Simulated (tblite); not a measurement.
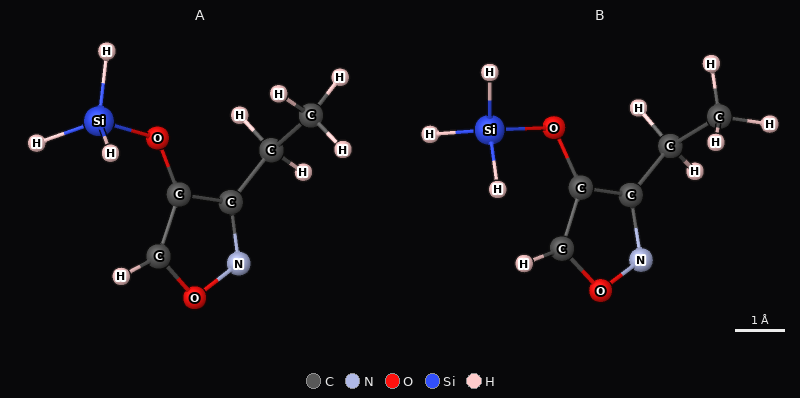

Two geometries of C5H9NO2Si, drawn at one scale. One is the start of a relaxation, the other its converged end. The picture is a ball-and-stick view, seen at a tilt.

Theory: tblite, GFN2-xTB geometry optimisation, gas phase. 

Which geometry has the lower energy?

Answer. Structure A is the relaxed one. Over 166 geometry steps the energy falls by 91.8 kJ/mol. The atom that moves furthest after the best rigid fit is an H atom (1.23 Å). By element the largest moves are H 1.23 Å, O 0.36 Å, N 0.27 Å, Si 0.26 Å, C 0.25 Å. Among the contacts that change: O–Si 1.735 → 1.631 Å, C–C 1.343 → 1.431 Å, C–O 1.412 → 1.337 Å, N–O 1.291 → 1.352 Å. Among the angles between lasting bonds that change: C–O–Si 117.1° → 131.5°, O–Si–H 111.3° → 98.1°, H–Si–H 109.2° → 114.2°. Among other motions, torsion angles change about C–C by about 55°, O–Si by about 30°. The run took 2.2 s on 1 thread of Arm Neoverse N1, with other jobs on the host.
